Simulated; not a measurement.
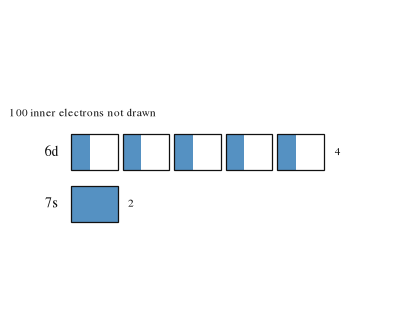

*The outer shells as the input fills them: a box for each of the 2l + 1 orbitals, shaded by the share of the shell that is filled, with the electron count at the right.*

# Atomic calculation for Bh⁺

System: Bh⁺ (Z = 107, 106 electrons) in the configuration [Rn] 5f14 6d4 7s2 (high spin).
Method: scalar-relativistic Kohn-Sham, LDA (Slater exchange, Perdew-Wang correlation), spin-polarised, spherical densities, point nucleus (the in-house radial solver).

## The input
```
Z 107
configuration [Rn] 5f14 6d4 7s2
relativity scalar-relativistic
functional lda,pw
spin polarised
nucleus point
c 137.035999084
mesh_step 0.012
max_iterations 50
```

Energies in input and log are in hartree, lengths in bohr.

Hardware: 1 thread of Arm Neoverse N1, 69 GiB of memory available, shared host.

Launched within a batch (the task file carries these settings):
```bash
python <driver script> task.json out
```

## Log
```
1s      1   1.0000       -6272.32850167
2s      1   1.0000       -1249.12829301
2p      1   3.0000        -963.20758699
3s      1   1.0000        -330.32798235
3p      1   3.0000        -253.63397961
3d      1   5.0000        -203.47054351
4s      1   1.0000         -91.88649322
4p      1   3.0000         -67.07312111
4d      1   5.0000         -47.97396196
4f      1   7.0000         -29.54663870
5s      1   1.0000         -22.83349262
5p      1   3.0000         -14.68686604
5d      1   5.0000          -7.89728228
5f      1   7.0000          -1.68676311
6s      1   1.0000          -3.98821885
6p      1   3.0000          -1.98561803
6d      1   4.0000          -0.51563031
7s      1   1.0000          -0.58672792
1s      2   1.0000       -6272.32850007
2s      2   1.0000       -1249.12481247
2p      2   3.0000        -963.20435283
3s      2   1.0000        -330.32642684
3p      2   3.0000        -253.63240604
3d      2   5.0000        -203.46807124
4s      2   1.0000         -91.88353359
4p      2   3.0000         -67.07023682
4d      2   5.0000         -47.97065431
4f      2   7.0000         -29.54354186
5s      2   1.0000         -22.82707518
5p      2   3.0000         -14.68080439
5d      2   5.0000          -7.89035471
5f      2   7.0000          -1.66959540
6s      2   1.0000          -3.95526994
6p      2   3.0000          -1.92635301
6d      2   0.0000          -0.44075396
7s      2   1.0000          -0.52520183
Etot -41548.91863938605
Ekin 53603.568948919026
Encl -109516.23569704081
Eh 14970.304428219995
Exc -606.556319484263
err 1.3810015256368679e-08
it 14
```

## Outcome

- outcome: converged
- total energy: −41548.9186 hartree
- kinetic energy: 53603.5689 hartree
- electron–nucleus energy: −109516.2357 hartree
- Hartree energy: 14970.3044 hartree
- exchange–correlation energy: −606.556319 hartree
- radius at density 0.001 e/bohr³: 4.36 bohr
- SCF iterations: 14

## What is odd here

A numerical setting was moved from its usual value: mesh step h = 0.012. The program ran to the end, and its total energy equals that of the same run with the usual input (−41548.91864 hartree) within 10⁻⁵ hartree, so the oddity leaves no trace in it.

Of two timed runs behind this, the shorter needed 0.35 s of wall time and the longer 5.7 s, on one thread of Arm Neoverse N1. The machines were shared, so the times are rough.
